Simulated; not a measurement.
# How the atoms of Ti₂CF₂ vibrate

A single layer of Ti₂CF₂ with a hexagonal cell, 4.8 Å from its lowest to its highest nuclei, with a = 3.055 Å in the plane. Drawn is one of the zone-centre modes. The arrows give direction and relative size of each atom's displacement. Modes computed with PBE by linear response (a plane-wave cutoff of 420 eV and 18 × 18 × 1 k-points).

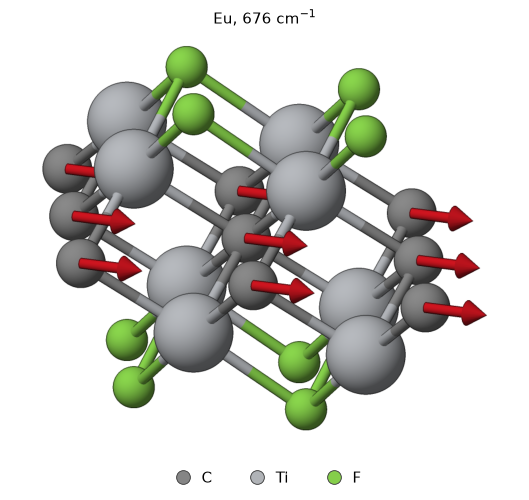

The Eu mode at 676 cm⁻¹ is twofold, so the motion can also point elsewhere; in it C has 90 % of the kinetic energy.

The run (DFPT phonons, PBE, Ti2CF2, 5 atoms, k-mesh 18×18×1, cutoff 420 eV) took 3.6 min on 4 threads of Arm Neoverse V2, shared host.
